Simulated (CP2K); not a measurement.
# Trans-1,2-dichloroethylene: bond lengths and angles

Trans-1,2-dichloroethylene (C₂H₂Cl₂), its geometry optimised with PBE in CP2K. Hydrogen atoms carry no label.

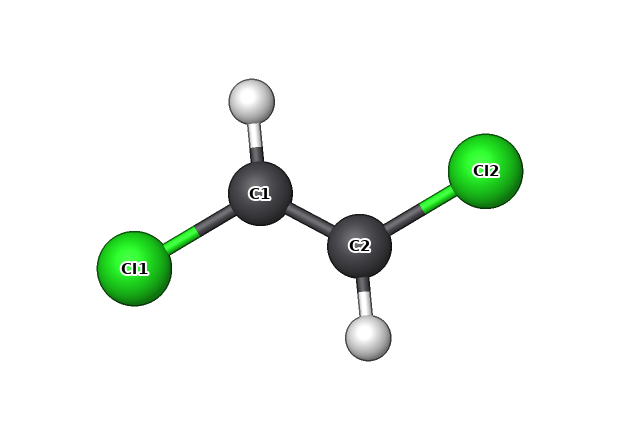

All atoms other than hydrogen lie in one plane, to within 0.01 Å. Among the bonds without hydrogen the shortest is a C–C bond with 1.336 Å, the longest a Cl–C bond with 1.730 Å.

```
  bond  length (Å)
Cl1–C1       1.730
 C1–C2       1.336
C2–Cl2       1.730
```

| angle | degrees |
| --- | --- |
| Cl1–C1–C2 | 121.5 |
| C1–C2–Cl2 | 121.5 |

The run (CP2K, relaxation, PBE, C2H2Cl2, 6 atoms, basis TZV2P-MOLOPT) took 60 s on 2 threads of Arm Neoverse V2, shared host.
